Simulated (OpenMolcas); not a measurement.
# C3H4F2 (SMILES C/C(F)=C\F): a chain of runs

We compute the energy (HF/ANO-R0), then a single-point energy (CASSCF(2,2)/ANO-R1), then the energy along one coordinate (CASPT2(2,2)/ANO-R1), then the energy along one coordinate (SC-NEVPT2(2,2)/ANO-R1), then the energy along one coordinate (MC-PDFT[tPBE](2,2)/ANO-R1) of C3H4F2. 

The calculation is run with OpenMolcas 26.06.

### 1 Starting point

C3H4F2: 9 atoms, total charge 0, spin state singlet. SMILES: `C/C(F)=C\F`. The coordinates come from a PBE0-D4/def2-TZVP relaxation.

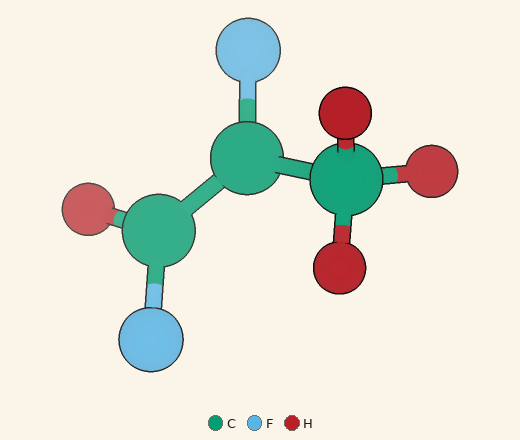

The structure, seen from a chosen angle (carbon teal, fluorine blue, hydrogen red).

### 2 The energy at HF/ANO-R0 (sfX2C) (run 1)

File struct.xyz:

```xyz
9

C     -0.083600    -0.905600    -0.707100
C      0.463600     0.193800     0.110900
F      1.803900     0.306600     0.067200
C     -0.190800     1.061800     0.864700
F     -1.525900     1.018200     0.962800
H     -1.168900    -0.934100    -0.623300
H      0.324300    -1.864700    -0.376800
H      0.189000    -0.770100    -1.757300
H      0.276900     1.847900     1.441900
```

File step1.input:

```
* C3H4F2 Hartree-Fock
&GATEWAY
Coord=struct.xyz
Basis=ANO-R0
Group=NoSym
&SEWARD
&SCF
PrOrbitals=0
&LOCALISATION
Occupied
Freeze
Pipek-Mezey
&LOCALISATION
FileOrb=$Project.LocOrb
Virtual
Pipek-Mezey
```

On the command line:

```bash
export MOLCAS_MEM=1860
pymolcas step1.input > step1.log
```

What it wrote:

```text
--- Start Module: gateway ---
[...]
--- Stop Module: gateway /rc=_RC_ALL_IS_WELL_ ---
[...]
      Basis functions           29
[...]
       Convergence after  11 Iterations
[...]
::    Total SCF energy                               -314.3860003106
[...]
      Total spin, S                                     0.0000000000
[...]
      Total electronic charge=   40.000000
      Total            charge=   -0.000000
[...]
      Dipole Moment (debye):
      Origin of the operator (angstrom)=    0.0919    0.3542    0.2751
                   X=  1.1676E-01               Y= -5.6904E-02               Z= -5.6759E-02           Total=  1.4175E-01
      Quadrupole Moment (debye*angstrom):
[...]
--- Start Module: localisation ---
[...]
--- Stop Module: localisation /rc=_RC_ALL_IS_WELL_ ---
--- Start Module: localisation ---
[...]
--- Stop Module: localisation /rc=_RC_ALL_IS_WELL_ ---
[...]
```

Run time: 4.2 s. Hardware: 1 thread of AMD EPYC 7R43 (Zen 3), shared host; peak memory 0.38 GiB.

### 3 A single-point energy at CASSCF(2,2)/ANO-R1 (sfX2C, RICD fitting) (run 2)

struct.xyz is that of step 2.

File step2.input:

```
&GATEWAY
 Coord=struct.xyz
 Basis=ANO-R0
 Group=NoSym

&SEWARD

&RASSCF
 FileOrb=$CurrDir/step1.LocOrb
 Alter=2
 1 17 20
 1 21 24
 Spin=1
 Nactel=2 0 0
 Inactive=19
 Ras2=2
 OrbListing=Nothing
>>> COPY $Project.RunFile RUNFIL1
>>> COPY $Project.RasOrb INPORB

&GATEWAY
 Coord=struct.xyz
 Basis=ANO-R1
 Group=NoSym
 RICD

&SEWARD
>>> COPY $Project.RunFile RUNFIL2

&EXPBAS

&RASSCF
 FileOrb=$Project.ExpOrb
 Spin=1
 Nactel=2 0 0
 Inactive=19
 Ras2=2
 OrbListing=Nothing
```

On the command line:

```bash
export MOLCAS_MEM=1860
pymolcas step2.input > step2.log
```

What it wrote:

```text
--- Start Module: gateway ---
[...]
--- Stop Module: gateway /rc=_RC_ALL_IS_WELL_ ---
[...]
      Basis functions           29
[...]
      Number of active orbitals                  2
[...]
      Spin quantum number                      0.0
[...]
      Active orbitals                            2
[...]
      Number of CSFs                             3
[...]
      Number of root(s) required                 1
[...]
      Convergence after 12 iterations
[...]
      printout of CI-coefficients larger than  0.05 for root  1
      energy=    -314.396643
      conf/sym  11     Coeff  Weight
             1  20   0.99576 0.99154
             3  02  -0.09200 0.00846
      Natural orbitals and occupation numbers for root  1
      sym 1:   1.983071   0.016929
      ************************************************************************************************************************
      *                                                    Final results                                                     *
[...]
::    RASSCF root number  1 Total energy:   -314.39664280
[...]
      Basis functions           90
[...]
--- Start Module: expbas ---
[...]
--- Stop Module: expbas /rc=_RC_ALL_IS_WELL_ ---
--- Start Module: rasscf ---
[...]
      Convergence after 15 iterations
[...]
      Natural orbitals and occupation numbers for root  1
      sym 1:   1.983195   0.016805
      ************************************************************************************************************************
      *                                                    Final results                                                     *
[...]
::    RASSCF root number  1 Total energy:   -315.11584484
[...]
      Total electronic charge=   40.000000
      Total            charge=   -0.000000
[...]
      Dipole Moment (debye):
      Origin of the operator (angstrom)=    0.0919    0.3542    0.2751
                   X= -1.0123E-01               Y= -5.3496E-01               Z= -4.1447E-01           Total=  6.8426E-01
      Quadrupole Moment (debye*angstrom):
[...]
--- Stop Module: rasscf /rc=_RC_ALL_IS_WELL_ ---
[...]
```

Run time: 12 s. Hardware: 1 thread of AMD EPYC 7R43 (Zen 3), shared host; peak memory 0.38 GiB.

### 4 An energy scan at CASPT2(2,2)/ANO-R1 (sfX2C, RICD fitting, ipea shift 0.25 Eh, pt2 variant SS) (run 3)

File step3.input:

```
>>> COPY $CurrDir/step2.RasOrb $Project.RasOrb
>>> ForEach K in (1, 2, 3, 4, 5, 6, 7, 8, 9)

&GATEWAY
 Coord
 $CurrDir/point$K.xyz
 Basis
 ANO-R1
 Group
 NoSym
 RICD

&SEWARD

&RASSCF
 FileOrb
 $Project.RasOrb
 Spin
 1
 Nactel
 2 0 0
 Inactive
 19
 Ras2
 2
 OrbListing
 Nothing

&CASPT2
 Imaginary
 0.2
 Frozen
 5
>>> EndDo
```

On the command line:

```bash
export MOLCAS_MEM=1860
pymolcas step3.input > step3.log
```

What it wrote:

```text
[...]
      Basis functions           90
[...]
      Number of active orbitals                  2
[...]
      Spin quantum number                      0.0
[...]
      Active orbitals                            2
[...]
      Number of CSFs                             3
[...]
      Number of root(s) required                 1
[...]
      Convergence after  9 iterations
[...]
      Natural orbitals and occupation numbers for root  1
      sym 1:   1.988327   0.011673
      ************************************************************************************************************************
      *                                                    Final results                                                     *
[...]
::    RASSCF root number  1 Total energy:   -315.10458937
[...]
::    CASPT2 Root  1     Total energy:   -315.88410168
[...]
      Convergence after  9 iterations
[...]
      Natural orbitals and occupation numbers for root  1
      sym 1:   1.983189   0.016811
      ************************************************************************************************************************
      *                                                    Final results                                                     *
[...]
      Convergence after 10 iterations
[...]
      Natural orbitals and occupation numbers for root  1
      sym 1:   1.850448   0.149552
      ************************************************************************************************************************
      *                                                    Final results                                                     *
[...]
      Convergence after 10 iterations
[...]
      Natural orbitals and occupation numbers for root  1
      sym 1:   1.704011   0.295989
      ************************************************************************************************************************
      *                                                    Final results                                                     *
[...]
      Convergence after  8 iterations
[...]
      Natural orbitals and occupation numbers for root  1
      sym 1:   1.460102   0.539898
      ************************************************************************************************************************
      *                                                    Final results                                                     *
[...]
::    RASSCF root number  1 Total energy:   -314.95650447
[...]
::    CASPT2 Root  1     Total energy:   -315.72346804
[...]
      Convergence after  8 iterations
[...]
::    RASSCF root number  1 Total energy:   -314.94744618
[...]
::    CASPT2 Root  1     Total energy:   -315.71183122
[...]
```

It took 82 s on 1 thread of AMD EPYC 7R43 (Zen 3), shared host; peak memory 0.081 GiB.

The scan, from its lowest point:

| H6–C1 (Å) | energy (kJ/mol) |
| --- | --- |
| 0.980 | 28.0 |
| 1.089 | 0.0 |
| 1.198 | 13.8 |
| 1.361 | 71.5 |
| 1.579 | 169.9 |
| 1.851 | 283.1 |
| 2.178 | 381.2 |
| 2.613 | 449.7 |
| 3.267 | 480.3 |

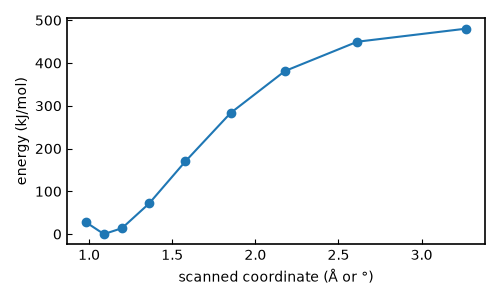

Energy along the scan.

### 5 The energy along one coordinate at SC-NEVPT2(2,2)/ANO-R1 (sfX2C, RICD fitting, pt2 variant SC-NEVPT2) (run 4)

File step4.inp:

```
>>> EXPORT MOLCAS_PRINT=2
>>> COPY $CurrDir/step2.RasOrb $Project.RasOrb
>>> ForEach K in (1, 2, 3, 4, 5, 6, 7, 8, 9)
&GATEWAY
COORD=$CurrDir/point$K.xyz
BASIS=ANO-R1
GROUP=NoSym
RICD
&SEWARD
&RASSCF
FILEORB=$Project.RasOrb
SPIN=1
NACTEL=2 0 0
INACTIVE=19
RAS2=2
ORBLISTING=Nothing
&CASPT2
SC-NEVPT2
FROZEN=5
>>> EndDo
```

On the command line:

```bash
export MOLCAS_MEM=1860
pymolcas step4.inp > step4.log
```

What it wrote:

```text
[...]
      Basis functions           90
[...]
      Number of active orbitals                  2
[...]
      Spin quantum number                      0.0
[...]
      Active orbitals                            2
[...]
      Number of CSFs                             3
[...]
      Number of root(s) required                 1
[...]
      Convergence after  9 iterations
[...]
      printout of CI-coefficients larger than  0.05 for root  1
      energy=    -315.104589
      conf/sym  11     Coeff  Weight
             1  20   0.99708 0.99416
             3  02  -0.07640 0.00584
      Natural orbitals and occupation numbers for root  1
      sym 1:   1.988327   0.011673
      ************************************************************************************************************************
      *                                                    Final results                                                     *
[...]
::    RASSCF root number  1 Total energy:   -315.10458937
[...]
      E2 (Variational):          -0.7759287705
[...]
::    SC-NEVPT2 Root  1     Total energy:   -315.88048378
[...]
      Convergence after  9 iterations
[...]
      Natural orbitals and occupation numbers for root  1
      sym 1:   1.983189   0.016811
      ************************************************************************************************************************
      *                                                    Final results                                                     *
[...]
      Convergence after 10 iterations
[...]
      Natural orbitals and occupation numbers for root  1
      sym 1:   1.850448   0.149552
      ************************************************************************************************************************
      *                                                    Final results                                                     *
[...]
      Convergence after 10 iterations
[...]
      Natural orbitals and occupation numbers for root  1
      sym 1:   1.704011   0.295989
      ************************************************************************************************************************
      *                                                    Final results                                                     *
[...]
      Convergence after  8 iterations
[...]
::    RASSCF root number  1 Total energy:   -314.95650447
[...]
::    SC-NEVPT2 Root  1     Total energy:   -315.72035112
[...]
      Convergence after  8 iterations
[...]
::    RASSCF root number  1 Total energy:   -314.94744618
[...]
      E2 (Variational):          -0.7616362213
[...]
      Reference weight:           0.82548
[...]
::    SC-NEVPT2 Root  1     Total energy:   -315.70908240
[...]
```

Run time: 77 s. Hardware: 1 thread of AMD EPYC 7R43 (Zen 3), shared host; peak memory 0.081 GiB.

The scan, from its lowest point:

| H6–C1 (Å) | energy (kJ/mol) |
| --- | --- |
| 0.980 | 29.0 |
| 1.089 | 0.0 |
| 1.198 | 12.9 |
| 1.361 | 69.6 |
| 1.579 | 167.3 |
| 1.851 | 281.1 |
| 2.178 | 380.5 |
| 2.613 | 449.4 |
| 3.267 | 479.0 |

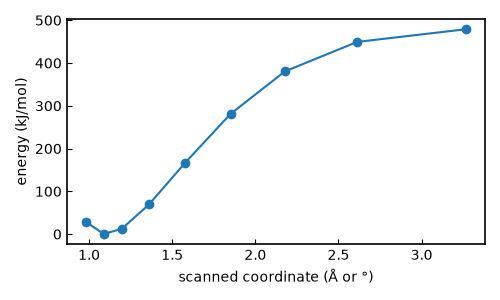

Energy along the scan.

### 6 The energy along one coordinate at MC-PDFT[tPBE](2,2)/ANO-R1 (sfX2C, RICD fitting) (run 5)

File step5.inp:

```
* C3H4F2 MC-PDFT
>>> COPY $CurrDir/step2.RasOrb $Project.RasOrb
>>> ForEach K in (1, 2, 3, 4, 5, 6, 7, 8, 9)

&GATEWAY
  Coord
  $CurrDir/point$K.xyz
  Basis
  ANO-R1
  Group
  NoSym
  RICD

&SEWARD

&RASSCF
  FileOrb
  $Project.RasOrb
  Spin
  1
  Nactel
  2 0 0
  Inactive
  19
  Ras2
  2
  OrbListing
  Nothing

&MCPDFT
  KSDFT
  T:PBE
>>> EndDo
```

On the command line:

```bash
export MOLCAS_MEM=1860
pymolcas step5.inp > step5.log
```

What it wrote:

```text
--- Start Module: gateway ---
[...]
      Basis functions           90
[...]
      Number of active orbitals                  2
[...]
      Spin quantum number                      0.0
[...]
      Active orbitals                            2
[...]
      Number of CSFs                             3
[...]
      Number of root(s) required                 1
[...]
      Convergence after  9 iterations
[...]
      printout of CI-coefficients larger than  0.05 for root  1
      energy=    -315.104589
      conf/sym  11     Coeff  Weight
             1  20   0.99708 0.99416
             3  02  -0.07640 0.00584
      Natural orbitals and occupation numbers for root  1
      sym 1:   1.988327   0.011673
      ************************************************************************************************************************
      *                                                    Final results                                                     *
[...]
::    RASSCF root number  1 Total energy:   -315.10458937
[...]
::    MCPDFT root number  1 Total energy:   -316.30500577
[...]
      Convergence after  9 iterations
[...]
      Natural orbitals and occupation numbers for root  1
      sym 1:   1.983189   0.016811
      ************************************************************************************************************************
      *                                                    Final results                                                     *
[...]
      Convergence after 10 iterations
[...]
      Natural orbitals and occupation numbers for root  1
      sym 1:   1.850448   0.149552
      ************************************************************************************************************************
      *                                                    Final results                                                     *
[...]
      Convergence after 10 iterations
[...]
      Natural orbitals and occupation numbers for root  1
      sym 1:   1.704011   0.295989
      ************************************************************************************************************************
      *                                                    Final results                                                     *
[...]
      Convergence after  8 iterations
[...]
::    RASSCF root number  1 Total energy:   -314.95650447
[...]
::    MCPDFT root number  1 Total energy:   -316.13599133
[...]
      Convergence after  8 iterations
[...]
::    RASSCF root number  1 Total energy:   -314.94744618
[...]
      Total electronic charge=   40.000000
      Total            charge=   -0.000000
[...]
::    MCPDFT root number  1 Total energy:   -316.12367339
[...]
```

It took 88 s on 1 thread of AMD EPYC 7R43 (Zen 3), shared host; peak memory 0.081 GiB.

The scan, from its lowest point:

| H6–C1 (Å) | energy (kJ/mol) |
| --- | --- |
| 0.980 | 28.2 |
| 1.089 | 0.0 |
| 1.198 | 13.2 |
| 1.361 | 70.2 |
| 1.579 | 169.2 |
| 1.851 | 286.9 |
| 2.178 | 394.1 |
| 2.613 | 471.9 |
| 3.267 | 504.3 |

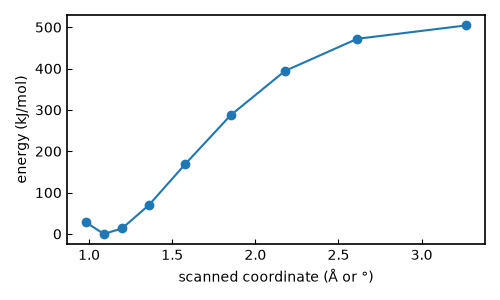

Energy along the scan.

### 7 Summary of results

| quantity | value |
| --- | --- |
| run 1, HF/ANO-R0: total energy | -314.38600 Eh |
| run 1, HF/ANO-R0: dipole moment | 0.14 D |
| run 1, HF/ANO-R0: HOMO energy | -10.04 eV |
| run 1, HF/ANO-R0: LUMO energy | 4.90 eV |
| run 1, HF/ANO-R0: HOMO–LUMO gap | 14.94 eV |
| run 2, CASSCF(2,2)/ANO-R1: total energy | -315.11584 Eh |
| run 2, CASSCF(2,2)/ANO-R1: dipole moment (CASSCF density) | 0.68 D |
| run 3, CASPT2(2,2)/ANO-R1: lowest energy of the scan | -315.89476 Eh |
| run 4, SC-NEVPT2(2,2)/ANO-R1: lowest energy of the scan | -315.89151 Eh |
| run 5, MC-PDFT[tPBE](2,2)/ANO-R1: lowest energy of the scan | -316.31574 Eh |
